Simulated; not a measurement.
# Run report: SnH3Cl2OF, nudged elastic band (part 1 of 2)

System: SnH3Cl2OF.
Method: RKS CAM-B3LYP-D4/def2-SVP.

The run did not end well. One setting was made poor on purpose. It belongs to a series of runs on one base structure; here: band between the two ends.

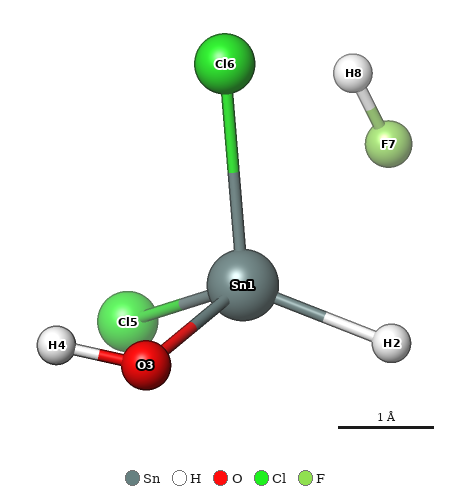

**Figure 1.** The structure as given in the input (ball-and-stick view, seen at a tilt; atoms are numbered from 1 in the order of the input). Sticks mark near contacts. Bond lengths as drawn: Cl–Sn 2.33 to 2.38 Å, F–H 0.94 Å, H–O 0.97 Å, H–Sn 1.68 Å and O–Sn 1.96 Å.

## Outcome

| quantity | value |
| --- | --- |
| outcome | not converged |
| highest image above the start (band not converged) | 1.503 eV |
| highest image above the end | 1.378 eV |
| hardware | 4 threads of Arm Neoverse V1, 24 GiB of memory available, shared host |
| wall time | 4.2 min (CPU time 16 min) |
| peak memory | 0.32 GiB |

## Diagnosis

The run did not converge: “NEB band did not converge after 60 iterations: max|band force component| = 1.52e-1 eV/Å (threshold 3.0e-2); raise `neb.max_iterations` in a new run, which can start from the last band evaluated (`neb.initial_path`, with `crystal.atoms` and `neb.final_atoms` set to its first and last images), add images, or start from endpoints closer to local minima …” Its last values aren't those of a finished run. A deliberately poor setting: few images.

## The input
```yaml
crystal:
  periodic: [false, false, false]
  atoms:
    - { symbol: Sn, position_ang: [0.284173, 0.024666, 0.285633] }
    - { symbol: H, position_ang: [0.628947, 0.238665, 1.919186] }
    - { symbol: O, position_ang: [1.983967, -0.437463, -0.571154] }
    - { symbol: H, position_ang: [1.940108, -0.512871, -1.533886] }
    - { symbol: Cl, position_ang: [-0.574478, 1.822216, -0.918659] }
    - { symbol: Cl, position_ang: [-1.133922, -1.820532, -0.200188] }
    - { symbol: F, position_ang: [-2.150241, 0.25908, 1.559467] }
    - { symbol: H, position_ang: [-2.378957, -0.525862, 1.100101] }
basis:
  gaussian: { orbitals: def2-SVP }
hamiltonian:
  xc: cam_b3lyp
  dispersion: d4
neb:
  order_check: false
  images: 2
  f_tol: 0.03
  max_iterations: 60
  climbing: true
  final_atoms:
    - { symbol: Sn, position_ang: [-0.68340678, -0.11139663, -0.81018649] }
    - { symbol: H, position_ang: [0.81536297, -0.05616008, 2.80823788] }
    - { symbol: O, position_ang: [1.18722719, -0.39633068, -0.36201773] }
    - { symbol: H, position_ang: [1.32019862, -0.35001624, 0.59758435] }
    - { symbol: Cl, position_ang: [-1.01504378, 1.84598608, -1.98233547] }
    - { symbol: Cl, position_ang: [-1.58118608, -1.9090545, -1.93865004] }
    - { symbol: F, position_ang: [-1.58593441, 0.05149558, 0.88126648] }
    - { symbol: H, position_ang: [0.14237927, -0.02662452, 2.44660102] }
  initial_path:
    images:
      - { positions_ang: [[0.284173, 0.024666, 0.285633], [0.628947, 0.238665, 1.919186], [1.983967, -0.437463, -0.571154], [1.940108, -0.512871, -1.533886], [-0.574478, 1.822216, -0.918659], [-1.133922, -1.820532, -0.200188], [-2.150241, 0.25908, 1.559467], [-2.378957, -0.525862, 1.100101]] }
      - { positions_ang: [[0.09041759, 0.00225876, 0.08843954], [0.28210093, 0.08042925, 2.02415781], [1.86215997, -0.20895315, -0.69916868], [2.02546198, -0.87798081, -1.10458397], [-0.92199811, 1.94235715, -0.81533405], [-1.22470682, -1.89137733, -0.55655666], [-2.06535581, 0.1439513, 1.04374218], [-1.44848273, -0.14278618, 1.65980383]] }
      - { positions_ang: [[-0.232109, -0.04309545, -0.27683362], [0.34423959, -0.01784578, 2.32050844], [1.59658003, -0.19524238, -0.62945659], [1.81882551, -0.82369589, -0.39409385], [-1.06885337, 1.95028051, -1.16989287], [-1.37379485, -1.92088483, -1.13604401], [-1.87725362, 0.0747565, 0.81767534], [-0.6080373, 0.02362631, 2.10863717]] }
      - { positions_ang: [[-0.68340678, -0.11139663, -0.81018649], [0.81536297, -0.05616008, 2.80823788], [1.18722719, -0.39633068, -0.36201773], [1.32019862, -0.35001624, 0.59758435], [-1.01504378, 1.84598608, -1.98233547], [-1.58118608, -1.9090545, -1.93865004], [-1.58593441, 0.05149558, 0.88126648], [0.14237927, -0.02662452, 2.44660102]] }
```

Launched with:
```bash
dft run input.yaml --threads 4 --pin off --max-ram 5120MiB --backend cpu --events-out ev --progress --plain --runs-dir out
```

## The program's output
```
Engine: dft, aarch64-unknown-linux-gnu
Functional definition: CAM-B3LYP
  parameter alpha = 0.19
  parameter beta = 0.46
  parameter omega = 0.33/bohr
  parameter ac = 0.81
  exchange = (1 - alpha - beta)*b88_x + beta*b88_x_sr(omega) + alpha*exact_x + beta*exact_x_lr(omega)
  correlation = (1 - ac)*vwn5_c + ac*lyp_c
1149 factors; integrals over basis functions are off by at most 3.2e-4 eV
325 factors; integrals over basis functions are off by at most 8.1e-7 eV
mean field evaluation 1: about -35673.0657 eV, gradient 5.8e1 eV
mean field evaluation 2: about -35663.8645 eV, gradient 9.1e1 eV
mean field evaluation 4: about -35679.2222 eV, gradient 3.5e0 eV
mean field evaluation 8: about -35679.2764 eV, gradient 2.2e-1 eV
mean field evaluation 16: about -35679.2765 eV, gradient 7.4e-5 eV
mean field -35679.27654009 eV, -1311.1892285661 hartree, gradient 7.4e-5 eV, S^2 0.000000; 0 other end points of the search recorded, 0 dependent functions left out
the calculation of the forces begins
reference -35679.27666141 eV, -1311.1892330244 hartree; 38, 38 occupied and 67, 67 virtual orbitals, 1149 factors
1151 factors; integrals over basis functions are off by at most 2.8e-4 eV
325 factors; integrals over basis functions are off by at most 2.9e-6 eV
mean field evaluation 32: about -35679.1573 eV, gradient 7.8e-5 eV
mean field -35679.15727276 eV, -1311.1848455725 hartree, gradient 7.8e-5 eV, S^2 0.000000; 0 other end points of the search recorded, 0 dependent functions left out
[... from here on the field's lines of each further geometry are left out, up to the last ...]
NEB iter   1: max|band force component| = 3.230e1 eV/Å  barrier→ = 5.4444 eV  barrier← = 5.3197 eV  Δτ_max = 0.2000 Å  (113 SCF iters)
NEB iter   2: max|band force component| = 7.228e0 eV/Å  barrier→ = 1.5807 eV  barrier← = 1.4560 eV  Δτ_max = 0.1937 Å  (75 SCF iters)
NEB iter   3: max|band force component| = 1.443e0 eV/Å  barrier→ = 0.6113 eV  barrier← = 0.4866 eV  Δτ_max = 0.1855 Å  (65 SCF iters)
NEB iter   4: max|band force component| = 9.094e-1 eV/Å  barrier→ = 0.4534 eV  barrier← = 0.3288 eV  Δτ_max = 0.1981 Å  (65 SCF iters)
NEB iter   5: max|band force component| = 6.693e-1 eV/Å  barrier→ = 0.4245 eV  barrier← = 0.2998 eV  Δτ_max = 0.1545 Å  (66 SCF iters)
NEB iter   6: max|band force component| = 4.155e-1 eV/Å  barrier→ = 0.4056 eV  barrier← = 0.2810 eV  CI = image 2  Δτ_max = 0.2000 Å  (67 SCF iters)
NEB iter   7: max|band force component| = 6.073e-1 eV/Å  barrier→ = 0.5622 eV  barrier← = 0.4375 eV  CI = image 2  Δτ_max = 0.1988 Å  (63 SCF iters)
NEB iter   8: max|band force component| = 1.646e0 eV/Å  barrier→ = 1.0576 eV  barrier← = 0.9329 eV  CI = image 2  Δτ_max = 0.0987 Å  (66 SCF iters)
NEB iter   9: max|band force component| = 1.435e0 eV/Å  barrier→ = 1.0356 eV  barrier← = 0.9109 eV  CI = image 2  Δτ_max = 0.1937 Å  (65 SCF iters)
NEB iter  10: max|band force component| = 1.307e0 eV/Å  barrier→ = 1.1143 eV  barrier← = 0.9897 eV  CI = image 2  Δτ_max = 0.1997 Å  (66 SCF iters)
NEB iter  11: max|band force component| = 1.180e0 eV/Å  barrier→ = 1.1378 eV  barrier← = 1.0131 eV  CI = image 2  Δτ_max = 0.1931 Å  (67 SCF iters)
NEB iter  12: max|band force component| = 1.205e0 eV/Å  barrier→ = 1.2222 eV  barrier← = 1.0976 eV  CI = image 2  Δτ_max = 0.2000 Å  (67 SCF iters)
NEB iter  13: max|band force component| = 1.390e0 eV/Å  barrier→ = 1.5475 eV  barrier← = 1.4228 eV  CI = image 2  Δτ_max = 0.1998 Å  (70 SCF iters)
NEB iter  14: max|band force component| = 1.850e0 eV/Å  barrier→ = 1.9035 eV  barrier← = 1.7789 eV  CI = image 2  Δτ_max = 0.1890 Å  (70 SCF iters)
NEB iter  15: max|band force component| = 2.053e0 eV/Å  barrier→ = 1.8590 eV  barrier← = 1.7343 eV  CI = image 2  Δτ_max = 0.1960 Å  (71 SCF iters)
NEB iter  16: max|band force component| = 1.581e0 eV/Å  barrier→ = 1.6517 eV  barrier← = 1.5270 eV  CI = image 2  Δτ_max = 0.1996 Å  (65 SCF iters)
NEB iter  17: max|band force component| = 1.538e0 eV/Å  barrier→ = 1.3873 eV  barrier← = 1.2626 eV  CI = image 2  Δτ_max = 0.1983 Å  (64 SCF iters)
NEB iter  18: max|band force component| = 4.629e0 eV/Å  barrier→ = 1.1229 eV  barrier← = 0.9982 eV  CI = image 2  Δτ_max = 0.1000 Å  (64 SCF iters)
NEB iter  19: max|band force component| = 1.120e0 eV/Å  barrier→ = 0.8736 eV  barrier← = 0.7490 eV  CI = image 2  Δτ_max = 0.1973 Å  (65 SCF iters)
NEB iter  20: max|band force component| = 1.227e0 eV/Å  barrier→ = 0.6442 eV  barrier← = 0.5196 eV  CI = image 2  Δτ_max = 0.1971 Å  (63 SCF iters)
NEB iter  21: max|band force component| = 1.359e0 eV/Å  barrier→ = 0.4590 eV  barrier← = 0.3344 eV  CI = image 2  Δτ_max = 0.1960 Å  (64 SCF iters)
NEB iter  22: max|band force component| = 8.321e-1 eV/Å  barrier→ = 0.3227 eV  barrier← = 0.1980 eV  CI = image 2  Δτ_max = 0.1896 Å  (65 SCF iters)
NEB iter  23: max|band force component| = 3.057e-1 eV/Å  barrier→ = 0.2608 eV  barrier← = 0.1361 eV  CI = image 2  Δτ_max = 0.1180 Å  (63 SCF iters)
NEB iter  24: max|band force component| = 2.356e-1 eV/Å  barrier→ = 0.2400 eV  barrier← = 0.1153 eV  CI = image 2  Δτ_max = 0.1982 Å  (66 SCF iters)
NEB iter  25: max|band force component| = 1.455e-1 eV/Å  barrier→ = 0.2658 eV  barrier← = 0.1411 eV  CI = image 2  Δτ_max = 0.1988 Å  (63 SCF iters)
NEB iter  26: max|band force component| = 1.496e-1 eV/Å  barrier→ = 0.2381 eV  barrier← = 0.1135 eV  CI = image 2  Δτ_max = 0.0998 Å  (61 SCF iters)
NEB iter  27: max|band force component| = 2.508e-1 eV/Å  barrier→ = 0.2307 eV  barrier← = 0.1060 eV  CI = image 2  Δτ_max = 0.0499 Å  (65 SCF iters)
NEB iter  28: max|band force component| = 2.828e-1 eV/Å  barrier→ = 0.2283 eV  barrier← = 0.1036 eV  CI = image 2  Δτ_max = 0.0990 Å  (67 SCF iters)
NEB iter  29: max|band force component| = 3.496e-1 eV/Å  barrier→ = 0.2253 eV  barrier← = 0.1007 eV  CI = image 2  Δτ_max = 0.0980 Å  (66 SCF iters)
NEB iter  30: max|band force component| = 3.634e-1 eV/Å  barrier→ = 0.2208 eV  barrier← = 0.0962 eV  CI = image 2  Δτ_max = 0.1930 Å  (62 SCF iters)
NEB iter  31: max|band force component| = 4.347e-1 eV/Å  barrier→ = 0.2084 eV  barrier← = 0.0837 eV  CI = image 2  Δτ_max = 0.1986 Å  (71 SCF iters)
NEB iter  32: max|band force component| = 6.022e-1 eV/Å  barrier→ = 0.1877 eV  barrier← = 0.0630 eV  CI = image 2  Δτ_max = 0.1953 Å  (64 SCF iters)
NEB iter  33: max|band force component| = 8.094e0 eV/Å  barrier→ = 0.1534 eV  barrier← = 0.0287 eV  CI = image 1  Δτ_max = 0.1945 Å  (64 SCF iters)
NEB iter  34: max|band force component| = 1.288e0 eV/Å  barrier→ = 0.3033 eV  barrier← = 0.1787 eV  CI = image 2  Δτ_max = 0.1936 Å  (65 SCF iters)
NEB iter  35: max|band force component| = 7.920e0 eV/Å  barrier→ = 0.1762 eV  barrier← = 0.0516 eV  CI = image 1  Δτ_max = 0.0991 Å  (70 SCF iters)
NEB iter  36: max|band force component| = 1.538e0 eV/Å  barrier→ = 0.2455 eV  barrier← = 0.1208 eV  CI = image 2  Δτ_max = 0.1881 Å  (64 SCF iters)
NEB iter  37: max|band force component| = 8.142e0 eV/Å  barrier→ = 0.1803 eV  barrier← = 0.0557 eV  CI = image 1  Δτ_max = 0.2000 Å  (71 SCF iters)
NEB iter  38: max|band force component| = 2.003e0 eV/Å  barrier→ = 0.4512 eV  barrier← = 0.3265 eV  CI = image 2  Δτ_max = 0.1937 Å  (64 SCF iters)
NEB iter  39: max|band force component| = 9.188e-1 eV/Å  barrier→ = 0.2414 eV  barrier← = 0.1167 eV  CI = image 2  Δτ_max = 0.1941 Å  (69 SCF iters)
NEB iter  40: max|band force component| = 5.494e-1 eV/Å  barrier→ = 0.2958 eV  barrier← = 0.1711 eV  CI = image 2  Δτ_max = 0.1989 Å  (71 SCF iters)
NEB iter  41: max|band force component| = 7.068e-1 eV/Å  barrier→ = 0.3242 eV  barrier← = 0.1995 eV  CI = image 2  Δτ_max = 0.1954 Å  (64 SCF iters)
NEB iter  42: max|band force component| = 7.875e-1 eV/Å  barrier→ = 0.3544 eV  barrier← = 0.2297 eV  CI = image 2  Δτ_max = 0.1973 Å  (64 SCF iters)
NEB iter  43: max|band force component| = 8.960e-1 eV/Å  barrier→ = 0.3793 eV  barrier← = 0.2546 eV  CI = image 2  Δτ_max = 0.1972 Å  (64 SCF iters)
NEB iter  44: max|band force component| = 9.699e-1 eV/Å  barrier→ = 0.4015 eV  barrier← = 0.2768 eV  CI = image 2  Δτ_max = 0.1969 Å  (64 SCF iters)
NEB iter  45: max|band force component| = 8.768e-1 eV/Å  barrier→ = 0.4354 eV  barrier← = 0.3107 eV  CI = image 2  Δτ_max = 0.1941 Å  (64 SCF iters)
NEB iter  46: max|band force component| = 9.175e-1 eV/Å  barrier→ = 0.4553 eV  barrier← = 0.3306 eV  CI = image 2  Δτ_max = 0.2000 Å  (65 SCF iters)
NEB iter  47: max|band force component| = 1.181e0 eV/Å  barrier→ = 0.5399 eV  barrier← = 0.4153 eV  CI = image 2  Δτ_max = 0.2000 Å  (63 SCF iters)
NEB iter  48: max|band force component| = 1.268e0 eV/Å  barrier→ = 0.6146 eV  barrier← = 0.4899 eV  CI = image 2  Δτ_max = 0.1975 Å  (64 SCF iters)
NEB iter  49: max|band force component| = 8.958e-1 eV/Å  barrier→ = 0.7439 eV  barrier← = 0.6192 eV  CI = image 2  Δτ_max = 0.1982 Å  (64 SCF iters)
NEB iter  50: max|band force component| = 1.354e0 eV/Å  barrier→ = 0.9127 eV  barrier← = 0.7880 eV  CI = image 2  Δτ_max = 0.1962 Å  (65 SCF iters)
NEB iter  51: max|band force component| = 1.018e0 eV/Å  barrier→ = 1.0938 eV  barrier← = 0.9691 eV  CI = image 2  Δτ_max = 0.1966 Å  (66 SCF iters)
NEB iter  52: max|band force component| = 1.377e0 eV/Å  barrier→ = 1.2803 eV  barrier← = 1.1556 eV  CI = image 2  Δτ_max = 0.1971 Å  (71 SCF iters)
NEB iter  53: max|band force component| = 6.697e-1 eV/Å  barrier→ = 1.4576 eV  barrier← = 1.3329 eV  CI = image 2  Δτ_max = 0.1988 Å  (66 SCF iters)
NEB iter  54: max|band force component| = 8.500e-1 eV/Å  barrier→ = 1.6762 eV  barrier← = 1.5515 eV  CI = image 2  Δτ_max = 0.0996 Å  (71 SCF iters)
NEB iter  55: max|band force component| = 5.980e-1 eV/Å  barrier→ = 1.5917 eV  barrier← = 1.4670 eV  CI = image 2  Δτ_max = 0.1012 Å  (66 SCF iters)
NEB iter  56: max|band force component| = 4.026e-1 eV/Å  barrier→ = 1.5361 eV  barrier← = 1.4115 eV  CI = image 2  Δτ_max = 0.0988 Å  (66 SCF iters)
NEB iter  57: max|band force component| = 2.968e-1 eV/Å  barrier→ = 1.5144 eV  barrier← = 1.3897 eV  CI = image 2  Δτ_max = 0.1002 Å  (65 SCF iters)
NEB iter  58: max|band force component| = 1.493e-1 eV/Å  barrier→ = 1.5058 eV  barrier← = 1.3812 eV  CI = image 2  Δτ_max = 0.1025 Å  (65 SCF iters)
```
